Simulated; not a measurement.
# Layer-resolved density of states of five layers of honeycomb SiC

The density of states of five layers of honeycomb SiC, projected onto the atoms of each layer (PBE-D3(BJ), 18 × 18 k-points in the plane). Symbols along the top name the layers, the dashed line is the valence edge. The brightest or darkest 1 % of values share one colour.

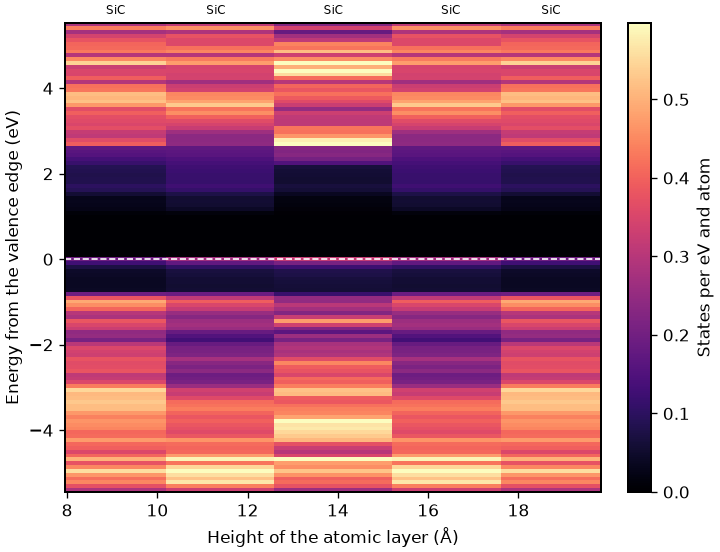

On this mesh of k-points the gap is 1.04 eV, and no layer has states in it. Whether such a sheet can be made isn't tested here.

Unless a measurement is named, the values are calculated.

Measured cost: 25 s on 2 threads of Arm Neoverse V2, shared host (SCF, bands and DOS, PBE-D3(BJ), SiC, 10 atoms, k-mesh 18×18×1, cutoff 420 eV).
